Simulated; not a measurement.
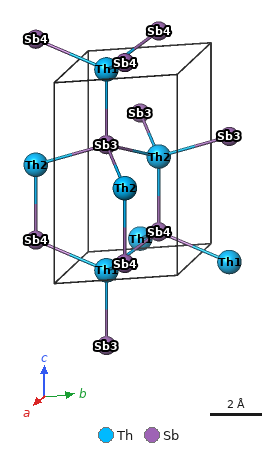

This is the input geometry for a relaxation of crystalline ThSb (built on the wurtzite type) (coarse preliminary run). Style: ball-and-stick. Shown: the cell of the calculation, slightly off an axis.

These are results of DFT PBE, scalar-relativistic, plane waves, PAW, not measurements.

Input
```yaml
crystal:
  lattice:
    - [5.0770149507, 0.0, 0.0]
    - [-2.5385074753, 4.3968239227, 0.0]
    - [0.0, 0.0, 8.3149782879]
  atoms:
    - { symbol: Th, position: [0.6666666667, 0.3333333333, 0.0] }
    - { symbol: Th, position: [0.3333333333, 0.6666666667, 0.5] }
    - { symbol: Sb, position: [0.6666666667, 0.3333333333, 0.6252] }
    - { symbol: Sb, position: [0.3333333333, 0.6666666667, 0.1252] }
basis:
  ecutwfc: 420
  ecutrho_ratio: 4
kpoints:
  mp_grid: { grid: [4, 4, 2] }
hamiltonian:
  xc: pbe
scf:
  occupations: { method: gaussian, width: 0.05 }
output:
  forces: true
  stress: true
  eigenvalues: true
relax:
  f_tol: 0.04
  max_steps: 40
  cell: { stress_tol: 0.4, fix: [volume] }
```

Predict the outcome.

Answer. The energy falls by 346 meV per atom in 10 accepted moves (12 points after the start). Largest force component: 0.066 eV/Å at the start, 0.0059 eV/Å at the end. Pressure: −1.71 GPa at the start and −6.14 GPa at the end. The line search rejected the trial step at point 10 of the run. The SCF was repeated once at an unchanged geometry on a basis and grid sized afresh for the cell, which shifted the energy by 5.5 meV per atom at most. The largest moves relative to the cell, 0.41 Å, are those of Th1, Th2, Sb3 and Sb4. Th1 goes along +c. By element the largest moves are Th 0.41 Å, Sb 0.41 Å. The drawn cell changes at constant volume: a = b 5.077 → 5.751 Å (+13.3 %), c 8.315 → 6.480 Å (−22.1 %). Some distances before and after: Th1–Sb3 5.199 → 3.241 Å, Th1–Sb4 3.111 → 3.320 Å, Th1–Sb3 (another image) 3.116 → 3.239 Å. New bonds form: Th1–Sb3 (5.20 → 3.24 Å), Th2–Sb4 (5.20 → 3.24 Å). Among the angles between lasting bonds that change: Sb3–Th1–Sb4 109.6° → 90.0°, Th1–Sb4–Th2 109.6° → 90.0°, Th1–Sb4–Th1 109.4° → 120.0°. The space group (tolerance 0.01 Å) goes from P6_3mc (No. 186) to P6_3/mmc (No. 194). The run took about 2.4 core-minutes on a shared host.

History of the run:

```json
{"step": "0", "E − E(0), meV/atom": "0.00", "largest force component, eV/Å": "0.0662", "pressure, GPa": "-1.71", "note": ""}
{"step": "1", "E − E(0), meV/atom": "-0.22", "largest force component, eV/Å": "0.0568", "pressure, GPa": "-1.70", "note": ""}
{"step": "2", "E − E(0), meV/atom": "-0.40", "largest force component, eV/Å": "0.0132", "pressure, GPa": "-1.70", "note": ""}
{"step": "3", "E − E(0), meV/atom": "-0.70", "largest force component, eV/Å": "0.0060", "pressure, GPa": "-1.70", "note": ""}
{"step": "4", "E − E(0), meV/atom": "-1.26", "largest force component, eV/Å": "0.0068", "pressure, GPa": "-1.71", "note": ""}
{"step": "5", "E − E(0), meV/atom": "-5.35", "largest force component, eV/Å": "0.0333", "pressure, GPa": "-1.85", "note": ""}
{"step": "6", "E − E(0), meV/atom": "-26.43", "largest force component, eV/Å": "0.1892", "pressure, GPa": "-2.38", "note": ""}
{"step": "7", "E − E(0), meV/atom": "-95.29", "largest force component, eV/Å": "0.3844", "pressure, GPa": "-3.56", "note": ""}
{"step": "8", "E − E(0), meV/atom": "-201.32", "largest force component, eV/Å": "0.6052", "pressure, GPa": "-5.17", "note": ""}
{"step": "9", "E − E(0), meV/atom": "-314.21", "largest force component, eV/Å": "0.5068", "pressure, GPa": "-6.33", "note": ""}
{"step": "10", "E − E(0), meV/atom": "-301.33", "largest force component, eV/Å": "0.7532", "pressure, GPa": "-5.48", "note": "rejected"}
{"step": "11", "E − E(0), meV/atom": "-340.62", "largest force component, eV/Å": "0.0059", "pressure, GPa": "-6.38", "note": ""}
{"step": "12", "E − E(0), meV/atom": "-346.16", "largest force component, eV/Å": "0.0059", "pressure, GPa": "-6.14", "note": "same geometry, new basis"}
```

The structure at the end:

```xyz
4
Lattice="5.7510 0.0000 0.0000 -2.8755 4.9805 0.0000 0.0000 0.0000 6.4803" Properties=species:S:1:pos:R:3 pbc="T T T"
Th    2.8755    1.6602    0.4051
Th    0.0000    3.3203    3.6453
Sb    2.8755    1.6602    3.6464
Sb    0.0000    3.3203    0.4062
```

After the run, drawn alike:

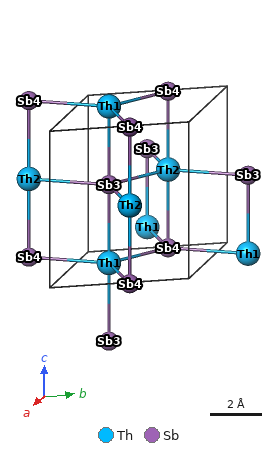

Limits of the set-up: the k-point mesh is coarse for a cell with partly filled bands.
